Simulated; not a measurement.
# KSrCl3 (model cell, started as cubic perovskite with Sr in the octahedra): from the cell to its phonons, part 2 of 3

Wanted: phonon frequencies of KSrCl3 (model cell, started as cubic perovskite with Sr in the octahedra) and what follows from them.

DFT PBEsol, scalar-relativistic, plane waves, PAW; PAW set soft_1.

So far. Step 4 (Tight relaxation): The forces vanish by symmetry and the pressure is 0.001 GPa, within the tolerances set. The cell now holds 34.83 Å³/atom. The relaxed cell has a = 5.585 Å (conventional setting).

The structure was built from a prototype and need not be the compound's stable phase.

## (5) Zone-centre response

The zone centre comes first: it holds the modes that light can see, as far as symmetry allows. The response to a homogeneous field gives the Born charges and the dielectric tensor.

Input file input.yaml:

```yaml
crystal:
  lattice:
    - [5.5845481721, 0.0, 0.0]
    - [0.0, 5.5845481721, 0.0]
    - [0.0, 0.0, 5.5845481721]
  atoms:
    - { symbol: K, position: [0.0, 0.0, 0.0] }
    - { symbol: Sr, position: [0.5, 0.5, 0.5] }
    - { symbol: Cl, position: [0.5, 0.5, 0.0] }
    - { symbol: Cl, position: [0.5, 0.0, 0.5] }
    - { symbol: Cl, position: [0.0, 0.5, 0.5] }
kpoints:
  mp_grid: { grid: [4, 4, 4] }
hamiltonian:
  xc: pbesol
  pseudopotentials: { kind: paw, paw: { folder: soft_1 }, xc_functional: pbe }
scf:
  occupations: { method: fixed }
output:
  eigenvalues: true
phonons:
  method: dfpt
  dielectric: true
  rigid_motions: translations
```

Started as:

```
$ dft run input.yaml --threads 4 --pin off --max-ram 16384MiB --backend cpu --events-out ev --progress --plain --runs-dir out
```

Numbers of over 12 decimals in the logs are rounded to 6 here.

The log of the run:

```text
[...]
Crystal: 5 atoms, lattice volume = 174.166 Å³
Basis set: ecut = 420 eV, 3407 PW (Γ), exchange–correlation on 80×80×80 points (8 copies of the dense FFT grid, shifted against one another)
Bands: 25, of which v1, the nominal top of the filled ones, is band 20 counted from 1 (19 counted from 0)
Symmetry: 48 space group operations
k-points: 30 of 64 (irreducible under 2 space group operations, time reversal used)
[...]
SCF iter   1: F=—  HF=-8203.793619 eV  |F-HF|=—  |Δ(HF+E_count)|=         —  Δρ=4.09e-2  dr2=5.36e0  ethr=3.10e-3  ⟨swp⟩=7.5  Hψ=4189  notcnv=0  defer=72
[...]
SCF iter  10: F=-8201.583228 eV  HF=-8201.583228 eV  |F-HF|=1.09e-11  |Δ(HF+E_count)|=  9.82e-10  Δρ=1.04e-7  dr2=1.23e-11  ethr=1.00e-12  ⟨swp⟩=20.9  Hψ=7154  notcnv=0
SCF 1 converged in 10 iterations: F = -8201.583228 eV  dr2 = 1.23e-11
[...]
DFPT response loops at Γ: preconditioner auto → none (the input reference at scf.mixing.eps_inf says where Resta's filter doesn't serve); β = 0.50; Broyden in place of MSR1
── the response to a field inside a basis, on 4×4×4 k-points: an SCF that follows is theirs, and a resumed run solves both again ──
Bands: 21, of which v1, the nominal top of the filled ones, is band 20 counted from 1 (19 counted from 0)
k-points: 4 of 64
[...]
Eigensolver: Dense (4 Hₖ)
SCF iter   1: F=—  HF=-8201.575177 eV  |F-HF|=—  |Δ(HF+E_count)|=         —  Δρ=8.73e-5  dr2=2.50e-6  ethr=1.00e-1
[...]
SCF iter   3: F=-8201.575181 eV  HF=-8201.575181 eV  |F-HF|=1.13e-9  |Δ(HF+E_count)|=   1.13e-6  Δρ=1.41e-6  dr2=2.67e-9  ethr=1.81e-9
SCF 1 converged in 3 iterations: F = -8201.575181 eV  dr2 = 2.67e-9
[...]
SCF converged after 10 iterations
Free energy (F): -8201.583228 eV
[...]
Internal energy: -8201.583228 eV  (E = F + TS)
E sigma→0 (E₀):  -8201.583228 eV
Fermi energy:    0.787138 eV
[...]
--- Band table (eV; the first three rows and the last of 30) ---
  k-point 0: bands = [... 16 lower, 0.3464, 0.5739, 0.5739, 0.5739, 5.2478, 6.7541, 6.7541, 6.7541, ... 1 higher]
  k-point 1: bands = [... 16 lower, 0.2406, 0.2926, 0.5271, 0.5271, 5.8088, 6.8608, 7.2702, 7.2702, ... 1 higher]
  k-point 2: bands = [... 16 lower, 0.0628, 0.2406, 0.5032, 0.5032, 6.9004, 6.9875, 7.1338, 7.9916, ... 1 higher]
  k-point 29: bands = [... 16 lower, -0.5877, 0.7871, 0.7871, 0.7871, 6.8588, 8.0472, 8.0472, 8.0472, ... 1 higher]
--- Phonons (Γ-DFPT): 4 representative perturbations + reference, on 30 of 64 k-points (Σ response iterations 12) ---
  k mesh reduced under 2 symmetry operations, with k and −k counted as one. Each operation leaves every solved perturbation unchanged. A smaller set is not considered because the run solves the response to a homogeneous field
  ASR residual: 6.362e-4 → 0.000e0 eV/Å²; symmetrization residual: 4.677e-6 eV/Å²
  ASR residual per site (eV/Å²): 3.22e-5 6.36e-4 9.31e-5 9.31e-5 9.31e-5
  Γ frequencies (cm⁻¹): -65.77 -65.77 -65.77 -33.53 -33.53 -33.53 0.00 0.00 0.00 76.00 76.00 76.00 250.15 250.15 250.15
  ε∞ (high-frequency dielectric tensor):
        2.457674    -0.000000     0.000000
       -0.000000     2.457674     0.000000
        0.000000     0.000000     2.457674
  softest optical mode at Γ: -65.77 cm⁻¹; the repairs (sum rule, projections) moved no ω² at Γ by more than (1.59 cm⁻¹)²
  Born effective charges Z* (e; rows j = field, columns β = displacement):
    site 0:
         1.27093    0.00000    0.00000
         0.00000    1.27093    0.00000
         0.00000    0.00000    1.27093
    site 1:
         2.38209    0.00000    0.00000
         0.00000    2.38209    0.00000
         0.00000    0.00000    2.38209
    site 2:
        -0.86625    0.00000   -0.00000
        -0.00000   -0.86625    0.00000
        -0.00000    0.00000   -1.92051
    site 3:
        -0.86625    0.00000    0.00000
         0.00000   -1.92051    0.00000
         0.00000    0.00000   -0.86625
    site 4:
        -1.92051   -0.00000   -0.00000
         0.00000   -0.86625    0.00000
         0.00000    0.00000   -0.86625
  Z* charge neutrality: 1.550e-2 e pre-enforcement
  solved inside a basis spanned on kpoints, on 4×4×4 k-points, its susceptibility summed on 8×8×8: ε∞ is read to err by 6.0e-3, Z* by 1.8e-2 e (field_mesh: kpoints solves on kpoints); Z* is corrected for what the basis lacks
  optical modes at Γ without the LO–TO term, one row a degenerate level:
      ω (cm⁻¹)  modes    IR ((D/Å)²/amu)
        -65.77      3             6.0053
        -33.53      3             0.0000
         76.00      3             0.8898
        250.15      3            10.5778
  optical modes at Γ + LO–TO along q̂ = [1.0000, 0.0000, 0.0000]:
      ω (cm⁻¹)  modes    IR ((D/Å)²/amu)
        -65.77      2             4.0035
        -33.53      3             0.0000
         41.36      1             0.5456
         76.00      2             0.5932
         92.10      1             0.7472
        250.15      2             7.0519
        287.84      1             4.5315
  optical modes at Γ + LO–TO along q̂ = [0.0000, 1.0000, 0.0000]:
      ω (cm⁻¹)  modes    IR ((D/Å)²/amu)
        -65.77      2             4.0035
        -33.53      3             0.0000
         41.36      1             0.5456
         76.00      2             0.5932
         92.10      1             0.7472
        250.15      2             7.0519
        287.84      1             4.5315
  optical modes at Γ + LO–TO along q̂ = [0.0000, 0.0000, 1.0000]:
      ω (cm⁻¹)  modes    IR ((D/Å)²/amu)
        -65.77      2             4.0035
        -33.53      3             0.0000
         41.36      1             0.5456
         76.00      2             0.5932
         92.10      1             0.7472
        250.15      2             7.0519
        287.84      1             4.5315
```

Wall time 31 s (4 threads of Arm Neoverse V1, shared host); peak memory 0.89 GiB.

In the SCF lines HF is the Harris–Foulkes energy and dr2 the Hartree energy of the density residual, in eV; the loop may stop once dr2 is under the threshold and the program's other checks hold. Hψ counts applications of the Hamiltonian.

This step gave:

| Quantity | Value |
| --- | --- |
| sum-rule residual before enforcement | 6.36e-4 eV/Å² |
| miss of the charge sum rule | 0.01550 e |
| estimated error of the dielectric tensor | 0.005998 |
| estimated error of the Born charges | 0.01769 e |
| point group | m-3m |
| highest optical mode at the zone centre (no LO-TO term) | 250.2 cm⁻¹ |
| lowest optical zone-centre mode | -65.77 cm⁻¹ |
| mean high-frequency dielectric constant | 2.458 |
| largest Born charge (third of the trace) | 2.382 e |
| top of the zone-centre spectrum with the field | 287.8 cm⁻¹ |

Without the LO-TO term. Patterns of degenerate modes are one choice out of their space. The modes at Γ (shares of kinetic energy by element, %) (negative means imaginary):

```
mode  frequency (cm⁻¹)  symmetry  K %  Sr %  Cl %
   1             -65.8       T1u   68     0    32
   2             -65.8       T1u   68     0    32
   3             -65.8       T1u   68     0    32
   4             -33.5       T2u    0     0   100
   5             -33.5       T2u    0     0   100
   6             -33.5       T2u    0     0   100
   7               0.0  acoustic   17    38    46
   8               0.0  acoustic   17    38    46
   9               0.0  acoustic   17    38    46
  10              76.0       T1u   15    39    45
  11              76.0       T1u   15    39    45
  12              76.0       T1u   15    39    45
  13             250.2       T1u    0    23    77
  14             250.2       T1u    0    23    77
  15             250.2       T1u    0    23    77
```

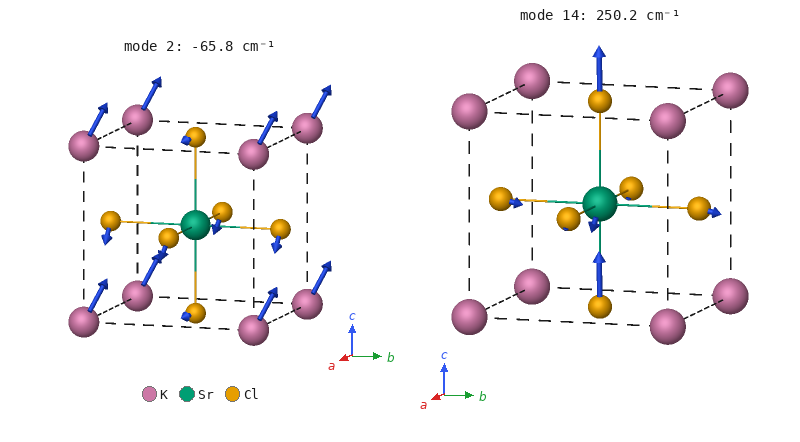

Displacement patterns of modes 2 and 14 at Γ; arrows are exaggerated. Some periodic images of atoms are drawn too.

Optical modes at the zone centre, without and with the macroscopic field of the longitudinal modes; each column is sorted by frequency, so a row need not hold one and the same mode. Modes with and without the field, by row:

```
rank among optical modes  no field (cm⁻¹)  q along (1, 0, 0) (cm⁻¹)
                       1            -65.8                     -65.8
                       2            -65.8                     -65.8
                       3            -65.8                     -33.5
                       4            -33.5                     -33.5
                       5            -33.5                     -33.5
                       6            -33.5                      41.4
                       7               76                        76
                       8               76                        76
                       9               76                      92.1
                      10            250.2                     250.2
                      11            250.2                     250.2
                      12            250.2                     287.8
```

Born charge (rows field, columns displacement) (e), principal values of the symmetric part by kind of site:

```
atom  atoms with these values    low  middle   high   mean
  K1                        1   1.27    1.27   1.27   1.27
 Sr2                        1   2.38    2.38   2.38   2.38
 Cl3                        3  -1.92   -0.87  -0.87  -1.22
```

In full for Cl3:

```
-0.87  0.00  0.00
 0.00 -0.87  0.00
 0.00  0.00 -1.92
```

High-frequency dielectric tensor:

```
2.46 0.00 0.00
0.00 2.46 0.00
0.00 0.00 2.46
```

Transverse modes; imaginary modes are left out. Lines of the infrared spectrum (strongest = 100):

```
position (cm⁻¹)  label  relative intensity
             76    T1u                 8.4
            250    T1u                 100
```

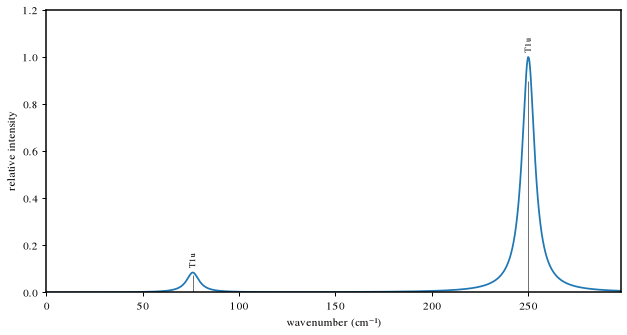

The infrared spectrum, broadened with Lorentzians of width 8 cm⁻¹; bars mark the lines.

Before it was imposed, the acoustic sum rule was missed by 6.4e-4 eV/Å² and the charge sum rule by 0.016 e. Small misses are needed for a sound result but don't prove that mesh and cutoff are converged. The lowest optical mode is imaginary, 65.8i cm⁻¹, so the energy falls along it.

(Continued in part 3 of 3.)

[Logs are printed without paths, hosts, clocks, repeated set-up lines and the standing remarks that a program may print on its own settings, such as how far it seeks lower states.]

[Hosts, paths, dates, database ids (printed as entryN), source tags and the programs' standing remarks are cut or masked in the printed files.]
